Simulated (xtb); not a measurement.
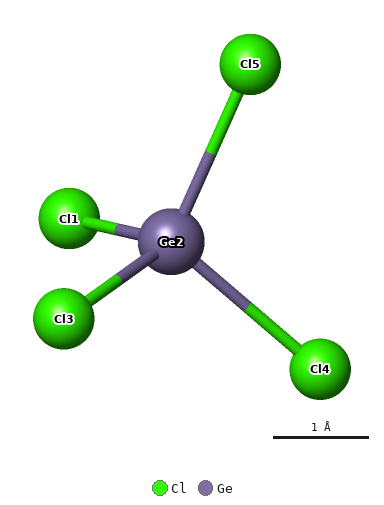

*The input geometry (ball-and-stick view, seen at a tilt; atoms are numbered from 1 in the order of the input). Sticks mark near contacts.*

Bond lengths as drawn: Cl–Ge 1.81 to 2.13 Å.

Calculation of the molecule and its ions, with input and output: GeCl4

GeCl4, SMILES [Cl][Ge]([Cl])([Cl])[Cl], computed with GFN2-xTB, ALPB solvent aniline (xtb 6.7.1).

**Input file (start.xyz)**
```
5
start
Cl    -0.83679    -0.08411     1.58826
Ge     0.01109    -0.01499    -0.00699
Cl     1.65149    -1.36903    -0.00392
Cl    -1.34900    -0.55290    -1.55222
Cl     0.72265     1.95963    -0.34805
```

**File .CHRG**
```
0
```

**File .UHF**
```
0
```

Hardware: 1 thread of Arm Neoverse V1, 24 GiB of memory available, shared host.

Run as:
```bash
xtb start.xyz --gfn 2 --cma --alpb aniline --vipea | tee xtb.out
```

**What the program printed**
```
* xtb version 6.7.1
   ID    Z sym.   atoms
    1   17 Cl     1, 3-5
    2   32 Ge     2

           -------------------------------------------------
          |                Calculation Setup                |
           -------------------------------------------------

          program call               : xtb start.xyz --gfn 2 --cma --alpb aniline --vipea
          coordinate file            : start.xyz
          omp threads                :                     1

           -------------------------------------------------
          |                 G F N 2 - x T B                 |
           -------------------------------------------------

      * Hamiltonian:
        H0-scaling (s, p, d)           1.850000    2.230000    2.230000
        zeta-weighting                 0.500000
      * Dispersion:
        s8                             2.700000
        a1                             0.520000
        a2                             5.000000
        s9                             5.000000
      * Repulsion:
        kExp                           1.500000    1.000000
        rExp                           1.000000
      * Coulomb:
        alpha                          2.000000
        third order                    shell-resolved
        anisotropic                    true
        a3                             3.000000
        a5                             4.000000
        cn-shift                       1.200000
        cn-exp                         4.000000
        max-rad                        5.000000

      * Solvation model:               ALPB
        Solvent                        aniline
        Parameter file                 internal GFN2-xTB/ALPB
        Dielectric constant                6.8882E+00
        Reference state                gsolv [1 M gas/solution]
        Free energy shift                  2.9724E-03 Eh       1.8652E+00 kcal/mol
        Temperature                        2.9815E+02 K
        Density                            1.0200E+00 kg/L
        Solvent mass                       9.3130E+01 g/mol
        Interaction kernel             P16
        Born radius scaling (c1)           1.4855E+00
        Born radii integrator          GBOBC
        Born offset                        0.0000E+00 a0       0.0000E+00 AA
        H-bond correction              true
        Ion screening                  false
        Surface tension                    1.0000E-05 Eh       1.5569E+01 dyn/cm
        Grid points                               230 per atom

          ...................................................
          :                      SETUP                      :
          :.................................................:
          :  # basis functions                  50          :
          :  # atomic orbitals                  45          :
          :  # shells                           15          :
          :  # electrons                        32          :
          :  max. iterations                   250          :
          :  Hamiltonian                  GFN2-xTB          :
          :  restarted?                      false          :
          :  GBSA solvation                   true          :
          :  PC potential                    false          :
          :  electronic temp.          300.0000000     K    :
          :  accuracy                    1.0000000          :
          :  -> integral cutoff          0.2500000E+02      :
          :  -> integral neglect         0.1000000E-07      :
          :  -> SCF convergence          0.1000000E-05 Eh   :
          :  -> wf. convergence          0.1000000E-03 e    :
          :  Broyden damping             0.4000000          :
          :  net charge                          0          :
          :  unpaired electrons                  0          :
          ...................................................

 iter      E             dE          RMSdq      gap      omega  full diag
   1    -19.8686459 -0.198686E+02  0.900E+00    5.26       0.0  T
   2    -19.5370384  0.331608E+00  0.876E+00    7.74       1.0  T
   3    -20.3137607 -0.776722E+00  0.353E+00    5.73       1.0  T
   4    -20.3324015 -0.186408E-01  0.700E-01    5.80       1.0  T
   5    -20.3328085 -0.406957E-03  0.358E-01    5.86       1.0  T
   6    -20.3330480 -0.239486E-03  0.296E-01    5.85       1.0  T
   7    -20.3332650 -0.217028E-03  0.157E-01    5.85       1.0  T
   8    -20.3333492 -0.841840E-04  0.653E-02    5.87       1.0  T
   9    -20.3333503 -0.112681E-05  0.311E-02    5.88       1.4  T
  10    -20.3333532 -0.286791E-05  0.671E-03    5.88       6.7  T
  11    -20.3333532 -0.559256E-07  0.410E-03    5.88      10.9  T
  12    -20.3333533 -0.529810E-07  0.936E-04    5.88      47.8  T
  13    -20.3333533 -0.720078E-09  0.265E-04    5.88     168.6  T

   *** convergence criteria satisfied after 13 iterations ***

         #    Occupation            Energy/Eh            Energy/eV
      -------------------------------------------------------------
         1        2.0000           -1.0977913             -29.8724
       ...           ...                  ...                  ...
        10        2.0000           -0.4830756             -13.1452
        11        2.0000           -0.4655787             -12.6690
        12        2.0000           -0.4654850             -12.6665
        13        2.0000           -0.4629023             -12.5962
        14        2.0000           -0.4591103             -12.4930
        15        2.0000           -0.4590482             -12.4913
        16        2.0000           -0.4573193             -12.4443 (HOMO)
        17                         -0.2413548              -6.5676 (LUMO)
        18                         -0.1200048              -3.2655
        19                         -0.1196968              -3.2571
        20                         -0.0874367              -2.3793
        21                         -0.0376944              -1.0257
       ...                                ...                  ...
        45                          1.7327305              47.1500
      -------------------------------------------------------------
                  HL-Gap            0.2159645 Eh            5.8767 eV
             Fermi-level           -0.3493370 Eh           -9.5059 eV

 SCC (total)                   0 d,  0 h,  0 min,  0.009 sec
 SCC setup                      ...        0 min,  0.000 sec (  1.816%)
 Dispersion                     ...        0 min,  0.000 sec (  0.239%)
 classical contributions        ...        0 min,  0.000 sec (  0.061%)
 integral evaluation            ...        0 min,  0.001 sec ( 14.447%)
 iterations                     ...        0 min,  0.005 sec ( 59.297%)
 molecular gradient             ...        0 min,  0.002 sec ( 23.173%)
 printout                       ...        0 min,  0.000 sec (  0.814%)

         :::::::::::::::::::::::::::::::::::::::::::::::::::::
         ::                     SUMMARY                     ::
         :::::::::::::::::::::::::::::::::::::::::::::::::::::
         :: total energy             -20.292526897904 Eh    ::
         :: w/o Gsasa/hb/shift       -20.285957357847 Eh    ::
         :: gradient norm              0.232029371534 Eh/a0 ::
         :: HOMO-LUMO gap              5.876692166276 eV    ::
         ::.................................................::
         :: SCC energy               -20.333349986523 Eh    ::
         :: -> isotropic ES           -0.001942957845 Eh    ::
         :: -> anisotropic ES         -0.000186425954 Eh    ::
         :: -> anisotropic XC         -0.002539086345 Eh    ::
         :: -> dispersion             -0.006972238271 Eh    ::
         :: -> Gsolv                  -0.007238640320 Eh    ::
         ::    -> Gelec               -0.000669100263 Eh    ::
         ::    -> Gsasa               -0.009541958971 Eh    ::
         ::    -> Ghb                  0.000000000000 Eh    ::
         ::    -> Gshift               0.002972418914 Eh    ::
         :: repulsion energy           0.040823088619 Eh    ::
         :: add. restraining           0.000000000000 Eh    ::
         :: total charge              -0.000000000000 e     ::
         :::::::::::::::::::::::::::::::::::::::::::::::::::::

           -------------------------------------------------
          |        vertical delta SCC IP calculation        |
           -------------------------------------------------

 iter      E             dE          RMSdq      gap      omega  full diag
   1    -19.8354923 -0.198355E+02  0.319E+00    5.88       0.0  T
   2    -19.8379348 -0.244254E-02  0.270E+00    5.91       1.0  T
   3    -19.8313952  0.653956E-02  0.237E+00    6.00       1.0  T
   4    -19.8273627  0.403257E-02  0.298E+00    5.94       1.0  T
   5    -19.8232228  0.413990E-02  0.326E+00    5.97       1.0  T
   6    -19.8201117  0.311111E-02  0.328E+00    5.98       1.0  T
   7    -19.8412655 -0.211539E-01  0.116E+00    6.06       1.0  T
   8    -19.8442771 -0.301153E-02  0.598E-01    6.15       1.0  T
   9    -19.8434210  0.856071E-03  0.706E-01    6.09       1.0  T
  10    -19.8447282 -0.130717E-02  0.349E-01    6.16       1.0  T
  11    -19.8446943  0.338319E-04  0.217E-01    6.16       1.0  T
  12    -19.8447726 -0.782839E-04  0.132E-01    6.17       1.0  T
  13    -19.8448035 -0.308910E-04  0.621E-02    6.16       1.0  T
  14    -19.8448105 -0.697825E-05  0.462E-02    6.16       1.0  T
  15    -19.8448116 -0.107690E-05  0.276E-02    6.17       1.6  T
  16    -19.8448037  0.791002E-05  0.608E-02    6.16       1.0  T
  17    -19.8448134 -0.971221E-05  0.652E-03    6.16       6.9  T
  18    -19.8448134 -0.283145E-07  0.428E-03    6.16      10.4  T
  19    -19.8448134  0.150890E-08  0.215E-03    6.16      20.8  T
  20    -19.8448134 -0.584795E-08  0.839E-04    6.16      53.3  T
  21    -19.8448134 -0.121766E-09  0.763E-04    6.16      58.6  T
     SCC iter.                  ...        0 min,  0.008 sec
     gradient                   ...        0 min,  0.002 sec
------------------------------------------------------------------------
empirical IP shift (eV):    4.8455
delta SCC IP (eV):    8.4483
------------------------------------------------------------------------
           -------------------------------------------------
          |        vertical delta SCC EA calculation        |
           -------------------------------------------------

 iter      E             dE          RMSdq      gap      omega  full diag
   1    -20.4884481 -0.204884E+02  0.602E+00    3.29       0.0  T
   2    -20.4983249 -0.987682E-02  0.480E+00    3.33       1.0  T
   3    -20.5042807 -0.595579E-02  0.294E+00    3.31       1.0  T
   4    -20.5450851 -0.408044E-01  0.220E+00    3.50       1.0  T
   5    -20.5515193 -0.643413E-02  0.121E+00    3.60       1.0  T
   6    -20.5544855 -0.296620E-02  0.215E-01    3.64       1.0  T
   7    -20.5546503 -0.164855E-03  0.138E-01    3.66       1.0  T
   8    -20.5546814 -0.310442E-04  0.762E-02    3.65       1.0  T
   9    -20.5546961 -0.147838E-04  0.483E-02    3.66       1.0  T
  10    -20.5547110 -0.149098E-04  0.134E-02    3.66       3.3  T
  11    -20.5547112 -0.174885E-06  0.144E-02    3.66       3.1  T
  12    -20.5547114 -0.177617E-06  0.568E-03    3.66       7.9  T
  13    -20.5547114  0.230808E-07  0.188E-03    3.66      23.8  T
  14    -20.5547114 -0.294285E-07  0.112E-04    3.66     398.6  T
  15    -20.5547114 -0.610001E-11  0.355E-05    3.66    1260.0  T
     SCC iter.                  ...        0 min,  0.005 sec
     gradient                   ...        0 min,  0.002 sec
------------------------------------------------------------------------
empirical EA shift (eV):    4.8455
delta SCC EA (eV):    1.1780
------------------------------------------------------------------------
           -------------------------------------------------
          |                Property Printout                |
           -------------------------------------------------

    * Orbital Energies and Occupations

         #    Occupation            Energy/Eh            Energy/eV
      -------------------------------------------------------------
         1        2.0000           -1.0675031             -29.0482
       ...           ...                  ...                  ...
         5        2.0000           -0.6011847             -16.3591
         6        2.0000           -0.4711637             -12.8210
         7        2.0000           -0.4711462             -12.8205
         8        2.0000           -0.4669179             -12.7055
         9        2.0000           -0.4339330             -11.8079
        10        2.0000           -0.4339151             -11.8074
        11        2.0000           -0.4182269             -11.3805
        12        2.0000           -0.4181638             -11.3788
        13        2.0000           -0.4158400             -11.3156
        14        2.0000           -0.4124419             -11.2231
        15        2.0000           -0.4124222             -11.2226
        16        2.0000           -0.4107905             -11.1782
        17        1.0000           -0.2015227              -5.4837 (HOMO)
        18                         -0.0670351              -1.8241 (LUMO)
        19                         -0.0667489              -1.8163
        20                         -0.0361508              -0.9837
        21                          0.0071930               0.1957
        22                          0.0071971               0.1958
        23                          0.0205679               0.5597
        24                          0.0206039               0.5607
        25                          0.0365655               0.9950
        26                          0.0464610               1.2643
        27                          0.0465014               1.2654
        28                          0.0478974               1.3034
       ...                                ...                  ...
        45                          1.8025433              49.0497
      -------------------------------------------------------------
                  HL-Gap            0.1344876 Eh            3.6596 eV
             Fermi-level           -0.2202178 Eh           -5.9924 eV

     #   Z          covCN         q      C6AA      α(0)
     1  17          0.851    -0.189   105.037    15.679
     2  32          3.268     0.406   183.799    25.352
     3  17          0.826    -0.405   112.291    16.211
     4  17          0.827    -0.406   112.314    16.212
     5  17          0.826    -0.405   112.279    16.210

 Mol. C6AA /au·bohr⁶  :       3071.145664
 Mol. C8AA /au·bohr⁸  :     160098.550619
 Mol. α(0) /au        :         89.664045

Wiberg/Mayer (AO) data.
largest (>0.10) Wiberg bond orders for each atom

 ---------------------------------------------------------------------------
     #   Z sym  total        # sym  WBO       # sym  WBO       # sym  WBO
 ---------------------------------------------------------------------------
     1  17      1.471 --     2      1.260
     2  32      3.925 --     1      1.260     5      0.889     3      0.888
                             4      0.888
     3  17      1.105 --     2      0.888
     4  17      1.103 --     2      0.888
     5  17      1.105 --     2      0.889
 ---------------------------------------------------------------------------

Topologies differ in total number of bonds
Writing topology from bond orders to xtbtopo.mol

molecular dipole:
                 x           y           z       tot (Debye)
 q only:       -0.004       0.002       0.851
   full:       -0.010       0.001       1.069       2.718
molecular quadrupole (traceless):
                xx          xy          yy          xz          yz          zz
 q only:       -2.303      -0.009      -2.283      -0.034      -0.015       4.586
  q+dip:       -3.135       0.006      -3.081      -0.034      -0.016       6.215
   full:       -2.903       0.005      -2.851      -0.026      -0.014       5.755

           -------------------------------------------------
          | TOTAL ENERGY              -20.513885029798 Eh   |
          | GRADIENT NORM               0.308870910463 Eh/α |
          | HOMO-LUMO GAP               3.659594188964 eV   |
           -------------------------------------------------

------------------------------------------------------------------------
------------------------------------------------------------------------
 total:
 *  cpu-time:     0 d,  0 h,  0 min,  0.038 sec
 * ratio c/w:     1.000 speedup
 SCF:
 *  cpu-time:     0 d,  0 h,  0 min,  0.030 sec
 * ratio c/w:     0.999 speedup
```

**Standard error**
```
normal termination of xtb
```

**Summary**

| quantity | value |
| --- | --- |
| outcome | converged |
| electrons treated | 32 |
| total energy | −20.292527 hartree |
| dispersion energy | −0.006972 hartree |
| solvation energy | −0.007239 hartree |
| basis functions | 50 |
| peak memory | 0.072 GiB |
